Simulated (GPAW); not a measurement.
# Mn₃AlC: crystal density minus free atoms

Mn₃AlC, cubic, space group Pm3̄m (No. 221), a = 3.810 Å. Plotted is the PBE density from GPAW (a 550 eV cutoff and 6 × 6 × 6 k-points) minus the superposed densities of free spherical atoms, in a plane that holds the shortest Mn–C distance. The geometry is the one relaxed with PBE. The run is spin-polarised and started ferromagnetic. Green marks more electrons than in the free atoms, pink fewer; grey discs hide the 0.65 Å about each nucleus in or near the plane.

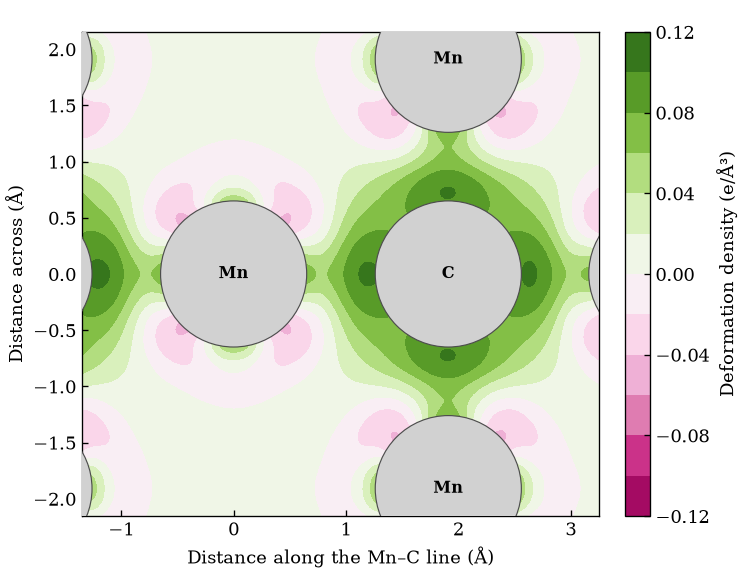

Mn and C are 1.91 Å apart. Halfway between them the deformation density is 0.078 e/Å³. Counted over the region closer to an atom than to any other, the charges are C −0.39 e, Mn +0.05 e and Al +0.24 e (positive where electrons were lost). Charges counted in this way are much smaller than oxidation numbers. The structure is taken as given: this run doesn't tell whether it is the form that the compound takes at room conditions.

Values given without a source come from calculations.

Cost of the run (GPAW, SCF and density, PBE, spin-polarised, Mn3AlC, 5 atoms, k-mesh 6×6×6, cutoff 550 eV): 26 s of wall time on 4 MPI ranks of Intel Xeon at 2.60GHz (Ice Lake), shared host.
